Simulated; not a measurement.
# Ti₂CF₂: phonon dispersion

A single layer of Ti₂CF₂ with a hexagonal cell, 4.8 Å from its lowest to its highest nuclei; a = 3.055 Å in the plane. Frequencies computed with PBE from force constants that density-functional perturbation theory gave on 4 × 4 × 1 wavevectors (a plane-wave cutoff of 420 eV and 20 × 20 × 1 k-points). The density of states is smoothed a little.

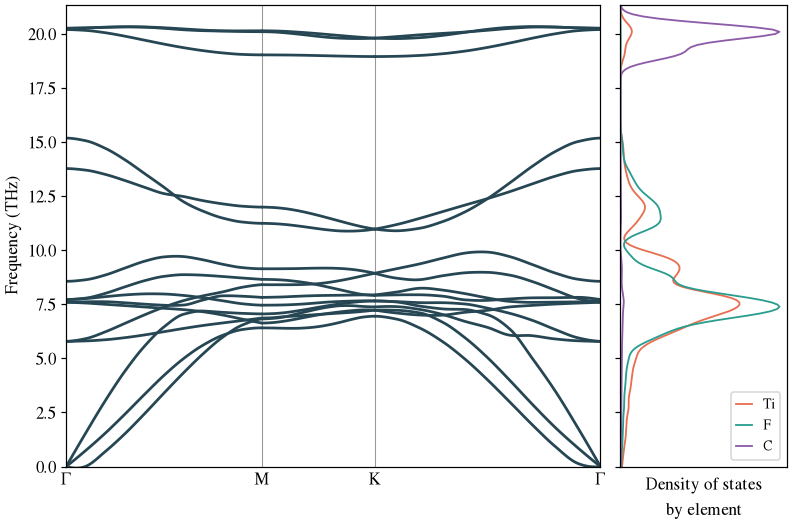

With five atoms in the primitive cell there are 15 branches, three of them acoustic. The top of the dispersion is 20.33 THz, reached between Γ and K, about 30 % of the way from Γ. A gap from 15.18 to 18.95 THz parts the lower 12 branches from the upper 3. The density of states peaks near 7.49 THz; half of all modes lie below 8.12 THz. The zero-point energy comes to 64 meV per atom.

The run (DFPT phonons, PBE, Ti2CF2, 5 atoms, k-mesh 20×20×1, cutoff 420 eV, q-mesh 4×4×1) took 31 min on 4 threads of Arm Neoverse V2, shared host.
